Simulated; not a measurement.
Geometry relaxation, with input and output: C2H5NS (part 1 of 2)

System: C2H5NS, SMILES CN=CS.
Method: RKS B3LYP-D4/def2-SVP.

Figures and captions count atoms from 1; the log counts them from 0 in places.

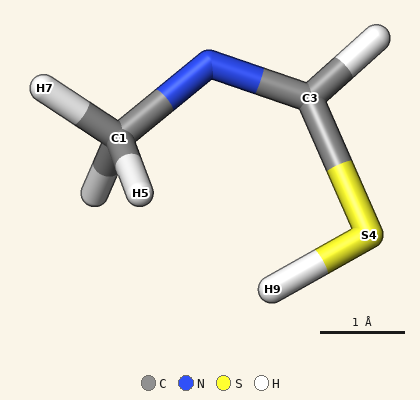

*The input geometry (stick view, seen at a tilt; atoms are numbered from 1 in the order of the input).*

Bond lengths as drawn: C–H 1.11 to 1.12 Å, C–N 1.27 to 1.44 Å, C–S 1.80 Å and H–S 1.36 Å.

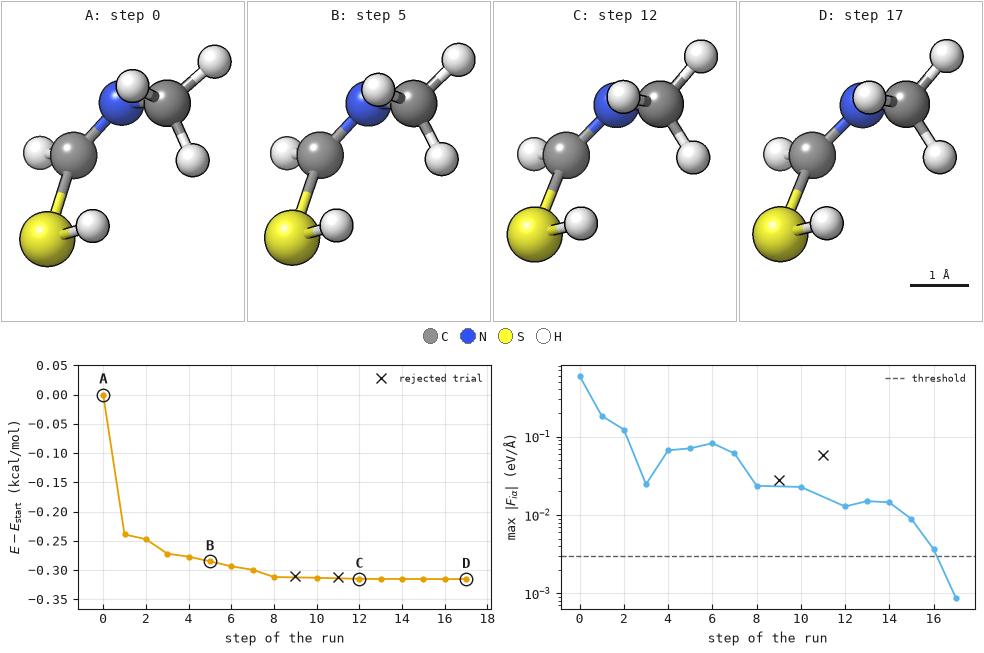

*Frames of the relaxation (ball-and-stick view, seen at an oblique angle) above the curves, on which the letters mark them (the first geometry is step 0 here and step 1 in the log).*

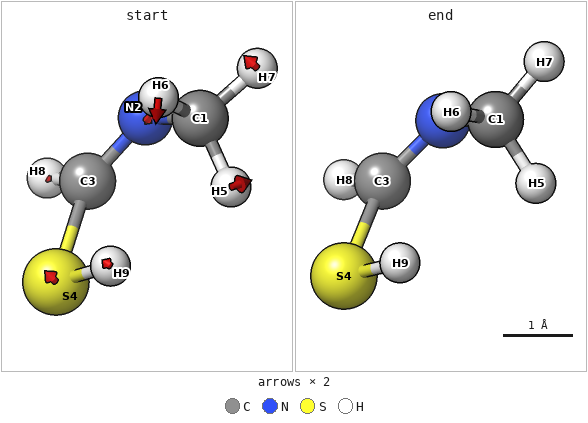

*Before (left) and after (right) the relaxation, at one scale (ball-and-stick view, seen at an oblique angle). The red arrows give the displacements, magnified 2 times.*

The largest moves after the best rigid fit, 0.20 Å, are those of H5 and H6. Largest moves by element: H 0.20 Å, S 0.14 Å, N 0.08 Å, C 0.03 Å. Among the contacts that change: N2–C3 1.274 → 1.263 Å, S4–H9 1.362 → 1.351 Å, C1–H5 1.117 → 1.107 Å, C1–H7 1.108 → 1.100 Å. Over 17 geometry steps the energy falls by 0.32 kcal/mol. The largest force component goes from 0.59 to 0.00089 eV/Å. The line search rejected the trial steps at points 9, 11 (counted from 0) and went back. (Atoms are counted from 1 in the order of the input.)

The input that produced these results follows, with the program's output.

**The input**
```yaml
crystal:
  periodic: [false, false, false]
  atoms:
    - { symbol: C, position_ang: [0.234264, 0.864231, -0.746135] }
    - { symbol: "N", position_ang: [0.408584, -0.56713, -0.764602] }
    - { symbol: C, position_ang: [0.067554, -1.296418, 0.222494] }
    - { symbol: S, position_ang: [-0.67296, -0.875052, 1.804024] }
    - { symbol: H, position_ang: [0.562275, 1.33772, 0.211415] }
    - { symbol: H, position_ang: [-0.834679, 1.139662, -0.902017] }
    - { symbol: H, position_ang: [0.814662, 1.328261, -1.568009] }
    - { symbol: H, position_ang: [0.224686, -2.392449, 0.166041] }
    - { symbol: H, position_ang: [-0.804387, 0.461175, 1.576781] }
basis:
  gaussian: { orbitals: def2-SVP }
hamiltonian:
  xc: { name: B3LYP }
  dispersion: d4
output:
  forces: true
relax:
  f_tol: 0.003
  max_steps: 120
```

Launch command:
```bash
dft run input.yaml --threads 1 --pin off --max-ram 2560MiB --backend cpu --events-out ev --progress --plain --runs-dir out
```

**Log**
```
The last accepted step is kept in [file] (removed where the run ends without a failure and the disk answers)
Engine: dft, aarch64-unknown-linux-gnu
Functional definition: B3LYP
  parameter a0 = 0.2
  parameter ax = 0.72
  parameter ac = 0.81
  exchange = (1 - a0 - ax)*slater_x + ax*b88_x + a0*exact_x
  correlation = (1 - ac)*vwn_rpa_c + ac*lyp_c
943 factors; integrals over basis functions are off by at most 3.4e-4 eV
mean field evaluation 1: about -14467.6444 eV, gradient 5.2e1 eV
mean field evaluation 2: about -14432.0719 eV, gradient 1.2e2 eV
mean field evaluation 4: about -14474.2522 eV, gradient 1.2e1 eV
mean field evaluation 8: about -14474.5815 eV, gradient 3.0e-1 eV
mean field evaluation 16: about -14474.5817 eV, gradient 2.0e-5 eV
mean field -14474.58168041 eV, -531.9310655311 hartree, gradient 2.0e-5 eV, S^2 0.000000; 0 other end points of the search recorded, 0 dependent functions left out
the calculation of the forces begins
reference -14474.58188510 eV, -531.9310730533 hartree; 20, 20 occupied and 65, 65 virtual orbitals, 943 factors
relax step   1: F+E_penalty+E_count = -14474.86001433 eV  Δ(F+E_penalty+E_count) = +0.000e0 eV  max|allowed force component| = 5.930e-1 eV/Å  Δτ_max = 0.0000 Å  (27 SCF iters, accepted)
these checks for a lower state are left out or cut short: starts, cluster_reference, orbital_swaps, neighbouring_geometries, increment
943 factors; integrals over basis functions are off by at most 3.4e-4 eV
mean field -14474.59174889 eV, -531.9314355409 hartree, gradient 2.3e-5 eV, S^2 0.000000; 0 other end points of the search recorded, 0 dependent functions left out
[... from here on the field's lines of each further geometry are left out, up to the last ...]
relax step   2: F+E_penalty+E_count = -14474.87038707 eV  Δ(F+E_penalty+E_count) = -1.037e-2 eV  max|allowed force component| = 1.837e-1 eV/Å  Δτ_max = 0.0247 Å  (31 SCF iters, accepted)
relax step   3: F+E_penalty+E_count = -14474.87073280 eV  Δ(F+E_penalty+E_count) = -3.457e-4 eV  max|allowed force component| = 1.233e-1 eV/Å  Δτ_max = 0.0136 Å  (31 SCF iters, accepted)
relax step   4: F+E_penalty+E_count = -14474.87180806 eV  Δ(F+E_penalty+E_count) = -1.075e-3 eV  max|allowed force component| = 2.467e-2 eV/Å  Δτ_max = 0.0123 Å  (30 SCF iters, accepted)
relax step   5: F+E_penalty+E_count = -14474.87203025 eV  Δ(F+E_penalty+E_count) = -2.222e-4 eV  max|allowed force component| = 6.692e-2 eV/Å  Δτ_max = 0.0191 Å  (31 SCF iters, accepted)
relax step   6: F+E_penalty+E_count = -14474.87237968 eV  Δ(F+E_penalty+E_count) = -3.494e-4 eV  max|allowed force component| = 7.094e-2 eV/Å  Δτ_max = 0.0190 Å  (30 SCF iters, accepted)
relax step   7: F+E_penalty+E_count = -14474.87274630 eV  Δ(F+E_penalty+E_count) = -3.666e-4 eV  max|allowed force component| = 8.246e-2 eV/Å  Δτ_max = 0.0455 Å  (31 SCF iters, accepted)
relax step   8: F+E_penalty+E_count = -14474.87300003 eV  Δ(F+E_penalty+E_count) = -2.537e-4 eV  max|allowed force component| = 6.104e-2 eV/Å  Δτ_max = 0.0062 Å  (25 SCF iters, accepted)
relax step   9: F+E_penalty+E_count = -14474.87353842 eV  Δ(F+E_penalty+E_count) = -5.384e-4 eV  max|allowed force component| = 2.360e-2 eV/Å  Δτ_max = 0.0449 Å  (30 SCF iters, accepted)
relax step  10: F+E_penalty+E_count = -14474.87345212 eV  Δ(F+E_penalty+E_count) = +8.630e-5 eV  max|allowed force component| = 2.778e-2 eV/Å  Δτ_max = 0.0347 Å  (31 SCF iters, rejected (line search))
relax step  11: F+E_penalty+E_count = -14474.87359514 eV  Δ(F+E_penalty+E_count) = -5.672e-5 eV  max|allowed force component| = 2.279e-2 eV/Å  Δτ_max = 0.0170 Å  (30 SCF iters, accepted)
relax step  12: F+E_penalty+E_count = -14474.87353927 eV  Δ(F+E_penalty+E_count) = +5.588e-5 eV  max|allowed force component| = 5.832e-2 eV/Å  Δτ_max = 0.0253 Å  (31 SCF iters, rejected (line search))
relax step  13: F+E_penalty+E_count = -14474.87367716 eV  Δ(F+E_penalty+E_count) = -8.202e-5 eV  max|allowed force component| = 1.284e-2 eV/Å  Δτ_max = 0.0124 Å  (25 SCF iters, accepted)
relax step  14: F+E_penalty+E_count = -14474.87368292 eV  Δ(F+E_penalty+E_count) = -5.761e-6 eV  max|allowed force component| = 1.505e-2 eV/Å  Δτ_max = 0.0054 Å  (23 SCF iters, accepted)
relax step  15: F+E_penalty+E_count = -14474.87368550 eV  Δ(F+E_penalty+E_count) = -2.575e-6 eV  max|allowed force component| = 1.449e-2 eV/Å  Δτ_max = 0.0030 Å  (22 SCF iters, accepted)
relax step  16: F+E_penalty+E_count = -14474.87368953 eV  Δ(F+E_penalty+E_count) = -4.035e-6 eV  max|allowed force component| = 8.880e-3 eV/Å  Δτ_max = 0.0039 Å  (24 SCF iters, accepted)
relax step  17: F+E_penalty+E_count = -14474.87369107 eV  Δ(F+E_penalty+E_count) = -1.542e-6 eV  max|allowed force component| = 3.669e-3 eV/Å  Δτ_max = 0.0008 Å  (20 SCF iters, accepted)
the calculation of the forces begins
reference -14474.59458813 eV, -531.9315398811 hartree; 20, 20 occupied and 65, 65 virtual orbitals, 943 factors
relax step  18: F+E_penalty+E_count = -14474.87369145 eV  Δ(F+E_penalty+E_count) = -3.798e-7 eV  max|allowed force component| = 8.854e-4 eV/Å  Δτ_max = 0.0008 Å  (20 SCF iters, accepted)
943 factors; integrals over basis functions are off by at most 3.4e-4 eV
mean field evaluation 128: about -14435.0162 eV, gradient 1.2e2 eV
mean field -14474.59438311 eV, -531.9315323468 hartree, gradient 3.2e-5 eV, S^2 0.000000; 1 other end points of the search recorded, 0 dependent functions left out
the calculation of the forces begins
reference -14474.59458813 eV, -531.9315398811 hartree; 20, 20 occupied and 65, 65 virtual orbitals, 943 factors
Total energy: -14474.87389647 eV, -531.9418042735 hartree
Atom 0 at     0.259944     0.867028    -0.733033 Å, force     0.000216    -0.000885     0.000242 eV/Å
Atom 1 at     0.474948    -0.560189    -0.730261 Å, force    -0.000738     0.000450    -0.000638 eV/Å
Atom 2 at     0.078130    -1.290946     0.220097 Å, force     0.000757    -0.000377     0.000285 eV/Å
Atom 3 at    -0.791888    -0.882687     1.733689 Å, force    -0.000584    -0.000053     0.000296 eV/Å
Atom 4 at     0.744206     1.359945     0.132446 Å, force    -0.000020     0.000224    -0.000037 eV/Å
Atom 5 at    -0.816989     1.123275    -0.699684 Å, force     0.000232     0.000066    -0.000046 eV/Å
Atom 6 at     0.680713     1.308625    -1.647998 Å, force    -0.000019     0.000173     0.000002 eV/Å
Atom 7 at     0.261833    -2.375784     0.184006 Å, force     0.000064     0.000320    -0.000083 eV/Å
Atom 8 at    -0.890899     0.450732     1.540730 Å, force     0.000092     0.000082    -0.000019 eV/Å
Dipole moment:    -0.103917     0.260243     0.120762 e Å
```

**Trajectory as extended XYZ (Å, eV, eV/Å), 18 frames, from step=1 to step=18**
```
9
Properties=species:S:1:pos:R:3:forces:R:3 step=1 energy=-14474.86001
C     0.2343    0.8642   -0.7461   -0.0370   0.2936   0.0125
N     0.4086   -0.5671   -0.7646   -0.1991  -0.3840   0.5930
C     0.0676   -1.2964    0.2225    0.1921   0.1213  -0.4735
S    -0.6730   -0.8751    1.8040    0.0372   0.2826  -0.2056
H     0.5623    1.3377    0.2114   -0.0640  -0.1226  -0.2479
H    -0.8347    1.1397   -0.9020    0.2380  -0.0718   0.0377
H     0.8147    1.3283   -1.5680   -0.1299  -0.1253   0.1868
H     0.2247   -2.3924    0.1660   -0.0341   0.2708  -0.0005
H    -0.8044    0.4612    1.5768   -0.0032  -0.2647   0.0975
9
Properties=species:S:1:pos:R:3:forces:R:3 step=2 energy=-14474.87039
C     0.2370    0.8638   -0.7451   -0.0154   0.1313  -0.0241
N     0.4087   -0.5678   -0.7608   -0.0116  -0.0806   0.1837
C     0.0730   -1.2926    0.2207    0.0020   0.0354  -0.1622
S    -0.6768   -0.8731    1.7957    0.0145   0.0828  -0.0332
H     0.5807    1.3375    0.1993   -0.0211  -0.0599  -0.0750
H    -0.8283    1.1386   -0.8855    0.0715  -0.0254   0.0168
H     0.8038    1.3187   -1.5738   -0.0413  -0.0370   0.0501
H     0.2284   -2.3827    0.1625   -0.0096   0.0615   0.0321
H    -0.8265    0.4574    1.5869    0.0110  -0.1080   0.0119
9
Properties=species:S:1:pos:R:3:forces:R:3 step=3 energy=-14474.87073
C     0.2379    0.8655   -0.7460   -0.0063   0.0071  -0.0194
N     0.4108   -0.5663   -0.7571   -0.0282   0.0260  -0.0394
C     0.0609   -1.2915    0.2148    0.1233  -0.0063   0.0633
S    -0.6755   -0.8742    1.7954   -0.0371  -0.0139   0.0000
H     0.5821    1.3368    0.1951    0.0132   0.0010   0.0198
H    -0.8251    1.1379   -0.8847   -0.0163   0.0036   0.0050
H     0.8028    1.3167   -1.5742    0.0060   0.0043  -0.0177
H     0.2335   -2.3771    0.1664   -0.0502  -0.0306  -0.0073
H    -0.8275    0.4521    1.5903   -0.0045   0.0089  -0.0043
9
Properties=species:S:1:pos:R:3:forces:R:3 step=4 energy=-14474.87181
C     0.2396    0.8663   -0.7457    0.0011  -0.0019  -0.0082
N     0.4134   -0.5655   -0.7557    0.0201   0.0230  -0.0155
C     0.0719   -1.2899    0.2199   -0.0197  -0.0247  -0.0047
S    -0.6796   -0.8751    1.7940   -0.0035  -0.0121   0.0122
H     0.5931    1.3386    0.1913    0.0103   0.0048   0.0180
H    -0.8250    1.1376   -0.8739   -0.0186   0.0037   0.0043
H     0.7959    1.3162   -1.5805    0.0048   0.0052  -0.0160
H     0.2278   -2.3779    0.1646    0.0068  -0.0164   0.0130
H    -0.8370    0.4498    1.5860   -0.0013   0.0184  -0.0031
```

The run behind this (9 atoms in its input) took 60 s on one thread of Arm Neoverse V1, with a peak memory of 0.16 GiB. The host was shared with other jobs. The program was a development build.
